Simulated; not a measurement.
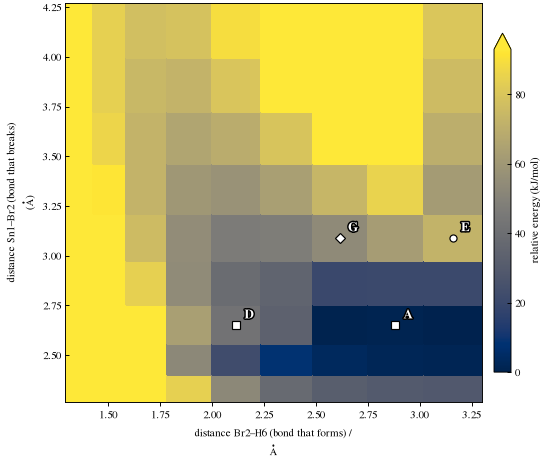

The reacting system BrH6NSn (fragments BrH₃Sn + H₃N where the first distance is long, BrH₆NSn where the second is long). Coordinates scanned: (1) distance Br2–H6 (bond that forms); (2) distance Sn1–Br2 (bond that breaks). Relaxed at each point: all other coordinates. The grid has 9 × 9 points. Points are written as (first, second). All energies are given in kJ/mol relative to the lowest grid point. Energies and slopes of some neighbouring points disagree (a jump in structure or state, or too coarse a mesh). The reference is spin-restricted, so regions where a bond is pulled apart into radicals lie too high. Level of theory: RKS PBE-D4/def2-SVP.

The picture shows one coloured cell a grid point, one colour for all values above the top of the scale, lettered points.

Q: Rank the lettered points by energy, lowest first.

A: A (0.8 kJ/mol), D (42 kJ/mol), G (54 kJ/mol), E (72 kJ/mol).

The run behind this (9 atoms in its input) took 22 min (wall time) on one thread of Arm Neoverse V2. Launch command: `dft run input.yaml --threads 1 --pin off --max-ram 2560MiB --backend cpu --events-out ev --progress --plain --runs-dir out`. The host was shared with other jobs. The program was a development build.
